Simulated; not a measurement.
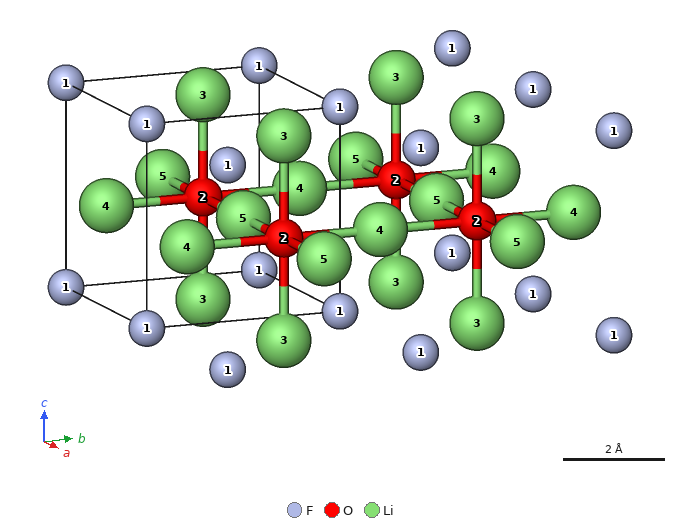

Figure 1. The input geometry (ball-and-stick view of the cell of the calculation, repeated 2 × 2 × 1, seen slightly off an axis; atoms are numbered from 1 in the order of the input).

Run report: Li₃OF, single-point calculation

- system: Li₃OF (Pm-3m, 5 atoms in the cell)
- method: DFT PBE, scalar-relativistic, plane waves, PAW, no spin polarisation

Figures and captions count atoms from 1; the log counts them from 0 in places.

Input:
```yaml
crystal:
  lattice:
    - [4.1820627956, 0.0, 0.0]
    - [0.0, 4.1820627956, 0.0]
    - [0.0, 0.0, 4.1820627956]
  atoms:
    - { symbol: F, position: [0.0, 0.0, 0.0] }
    - { symbol: O, position: [0.5, 0.5, 0.5] }
    - { symbol: Li, position: [0.5, 0.5, 0.0] }
    - { symbol: Li, position: [0.5, 0.0, 0.5] }
    - { symbol: Li, position: [0.0, 0.5, 0.5] }
basis:
  ecutwfc: 420
kpoints:
  mp_grid: { grid: [4, 4, 4] }
hamiltonian:
  xc: pbe
scf:
  occupations: { method: gaussian, width: 0.05 }
output:
  forces: true
  stress: true
  eigenvalues: true
```

Launched with:
```bash
dft run input.yaml --threads 1 --pin off --max-ram 1228MiB --backend cpu --events-out ev --progress --plain --runs-dir out
```

Log:
```
Engine: dft, x86_64-unknown-linux-gnu
Pseudopotentials: kind: paw
Pseudopotential: F, paw, valence charge 7, recommended cutoff 420 eV (normal), F.paw
Pseudopotential: O, paw, valence charge 6, recommended cutoff 420 eV (normal), O.paw
Pseudopotential: Li, paw, valence charge 3, recommended cutoff 420 eV (normal), Li.paw
Functional definition: PBE
  parameter kappa = 0.804
  parameter beta = 0.06672455060314922
  exchange = pbe_x(kappa = kappa, mu = beta*pi^2/3)
  correlation = pbe_c(beta = beta)
Crystal: 5 atoms, lattice volume = 73.143 Å³
Basis set: ecut = 420 eV, 1365 PW (Γ), exchange–correlation on 60×60×60 points (8 copies of the dense FFT grid, shifted against one another)
Bands: 16, of which v1, the nominal top of the filled ones, is band 11 counted from 1 (10 counted from 0)
Symmetry: 48 space group operations
Space group: Pm-3m (ITA 221), of the structure as read, at distance tolerance 4.2e-5 Å
k-points: 10 of 64
Non-local potential: F, projectors of the file, l = 0: 2, l = 1: 2, l = 2: 1
Non-local potential: O, projectors of the file, l = 0: 2, l = 1: 2, l = 2: 1
Non-local potential: Li, projectors of the file, l = 0: 3, l = 1: 2, l = 2: 1
PAW form: soft (Blöchl's): semilocal exchange-correlation on the pseudo side does not see the compensation charge
PAW one-centre angular grid: F, 110 points (default); XC on 64 Gauss nodes
PAW one-centre angular grid: O, 110 points (default); XC on 64 Gauss nodes
PAW one-centre angular grid: Li, 110 points (default); XC on 64 Gauss nodes
Initial density: superposition of atomic densities (neutral atoms: chi_scale 0, normalization atom), corrected by the library's trained network
Initial wavefunctions: pseudopotential atomic-orbital guess
Functional: x = pbe(κ = 0.804, μ = 0.2195149727645171), c = pbe(β = 0.06672455060314922)
SCF iter   1: F=—  HF=-1994.136855 eV  |F-HF|=—  |Δ(HF+E_count)|=         —  Δρ=2.94e-3  dr2=5.97e-3  ethr=1.77e-3  ⟨swp⟩=5.5  Hψ=725  notcnv=0
preconditioner: auto → Resta (q_TF=auto, 2.233 Å⁻¹)  ε∞=3.3  [insulator: Δε(μ)=3.365 eV  Ē_g=10.660 eV  σ=0.050 eV  W_gap=1.00  n_scr=18 (ndim 8)  ℏωp=16.2 eV  f_vac=0.060  D(μ)=0.00/eV (n_scr^D=0)  ε∞_Penn≈3.3]
SCF iter   2: F=—  HF=-1994.135892 eV  |F-HF|=—  |Δ(HF+E_count)|=   9.64e-4  Δρ=1.55e-3  dr2=1.11e-3  ethr=2.71e-5  ⟨swp⟩=2.0  Hψ=333  notcnv=0  defer=7
SCF iter   3: F=—  HF=-1994.135762 eV  |F-HF|=—  |Δ(HF+E_count)|=   1.30e-4  Δρ=4.11e-4  dr2=1.41e-4  ethr=5.05e-6  ⟨swp⟩=2.1  Hψ=195  notcnv=0
automatic band count: iteration 3 solves 15 bands in place of 16: the levels show a gap, and the empty bands left out lie too high to hold charge; the band table lists the bands solved (type scf.n_extra_bands for more)
SCF iter   4: F=—  HF=-1994.135875 eV  |F-HF|=—  |Δ(HF+E_count)|=   1.14e-4  Δρ=3.00e-4  dr2=5.22e-5  ethr=6.41e-7  ⟨swp⟩=2.0  Hψ=230  notcnv=0
SCF iter   5: F=—  HF=-1994.135732 eV  |F-HF|=—  |Δ(HF+E_count)|=   1.43e-4  Δρ=8.25e-5  dr2=4.01e-6  ethr=2.37e-7  ⟨swp⟩=2.0  Hψ=210  notcnv=0
SCF iter   6: F=—  HF=-1994.135733 eV  |F-HF|=—  |Δ(HF+E_count)|=   1.20e-6  Δρ=3.32e-5  dr2=6.34e-7  ethr=1.82e-8  ⟨swp⟩=2.0  Hψ=220  notcnv=0
SCF iter   7: F=-1994.135733 eV  HF=-1994.135733 eV  |F-HF|=5.36e-8  |Δ(HF+E_count)|=   2.66e-8  Δρ=1.18e-5  dr2=7.89e-8  ethr=4.55e-10  ⟨swp⟩=2.5  Hψ=481  notcnv=0
SCF 1 converged in 7 iterations: F = -1994.135733 eV  dr2 = 7.89e-8
  greatest PAW one-centre occupation: 1.000 electrons in one spin orbital (limit 2), on the Li atom at site 4 (counted from 0), in its partial waves of l = 0
SCF converged after 7 iterations
Free energy (F): -1994.135733 eV
Harris-Foulkes:  -1994.135733 eV  (|F-HF|=5.36e-8)
Internal energy: -1994.135733 eV  (E = F + TS)
E sigma→0 (E₀):  -1994.135733 eV
Fermi energy:    0.948774 eV
--- Per-component energies (eV) ---
  E_band       = -356.735030
  E_kinetic    = 441.070306
  E_local      = -1534.582721  (includes V_loc(G=0)·N_el)
  E_nonlocal   = 20.916787
  E_hartree    = 545.858116
  E_xc         = -185.614510
  E_vxc        = -237.433537  (∫ρ·V_xc dr)
  E_paw        = -420.379856  (= ΣΔE_a)
  E_vpaw       = -138.434661  (= ΣTr[D̂ρ^β])
  E_aug_tail   = 0.004476  (compensation charges beyond the density's cutoff)
  E_ewald      = -861.408331
  E_smearing   = -0.000000  (= −TS)
  E_closure    = -0.000000  (closes the sum)
  Σ components = -1994.135733   (vs F -1994.135733, Δ=0.00e0)
--- Forces (eV/Å), atoms counted from 1 ---
  atom   1  F      0.00000000    -0.00000000    -0.00000000
  atom   2  O      0.00000000     0.00000000     0.00000000
  atom   3  Li     0.00000000    -0.00000000     0.00000000
  atom   4  Li     0.00000000    -0.00000000    -0.00000000
  atom   5  Li     0.00000000    -0.00000000     0.00000000
  max |Σ_I F_I| component: 2.06e-29 eV/Å
--- Stress (GPa, compression-positive) ---
      -10.723540       0.000000       0.000000
        0.000000     -10.723540       0.000000
        0.000000       0.000000     -10.723540
  P = ⅓ Tr σ = -10.7235 GPa (-107.235 kbar)
--- Band table (eV; the first three rows and the last of 10) ---
  k-point 0: bands = ["-44.4970", "-44.4692", "-44.4692", "-20.3516", "-15.0134", "-2.1511", "-2.1511", "-2.1511", "-1.0145", "-1.0145", "-1.0145", "2.6145", "8.8047", "8.8047", "9.1267"]
  k-point 1: bands = ["-44.4934", "-44.4726", "-44.4692", "-20.3483", "-15.0315", "-2.2055", "-2.0546", "-2.0546", "-1.1936", "-1.0651", "-1.0651", "3.3925", "7.0905", "8.5885", "9.1202"]
  k-point 2: bands = ["-44.4876", "-44.4782", "-44.4692", "-20.3448", "-15.0496", "-2.2732", "-1.9410", "-1.9410", "-1.3202", "-1.1313", "-1.1313", "4.8227", "5.4797", "8.3980", "9.1919"]
  k-point 9: bands = ["-44.4780", "-44.4780", "-44.4780", "-20.3307", "-15.1169", "-2.2528", "-2.2528", "-2.2528", "-0.8957", "-0.8957", "-0.8957", "5.7455", "5.7455", "5.7455", "9.2238"]
```

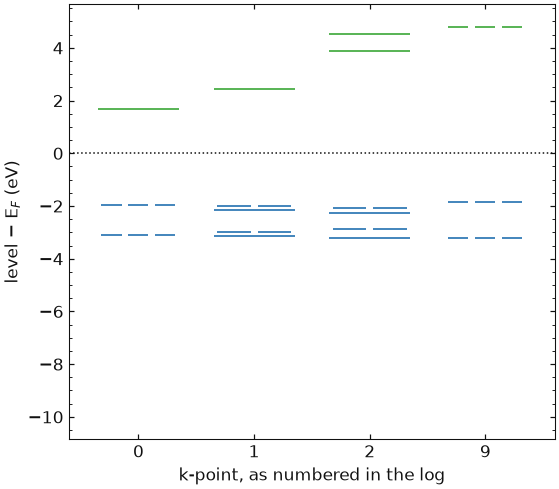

Figure 2. Kohn–Sham levels near the Fermi level (dotted) at the few k-points that the log prints; levels within 0.02 eV of each other stand side by side. Among these points the highest filled and lowest empty levels are 3.51 eV apart; the gap on the full mesh, 3.33 eV, has an edge at a point that isn't printed.

Results in brief:

| quantity | value |
| --- | --- |
| outcome | converged |
| space group (tolerance 0.01 Å) | Pm-3m (221) |
| electrons treated | 22 |
| free energy | −1994.1357 eV |
| Fermi energy | 0.949 eV |
| gap on the k-point mesh | 3.33 eV |
| pressure | −10.72 GPa |
| largest force (length of the vector) | under 0.001 eV/Å |
| hardware | 1 thread of an x86-64 CPU, shared host |
| wall time | 0.64 s |
| peak memory | 0.35 GiB |

The cell is under a tension of 10.7 GPa at this level, so it is not at its equilibrium volume.
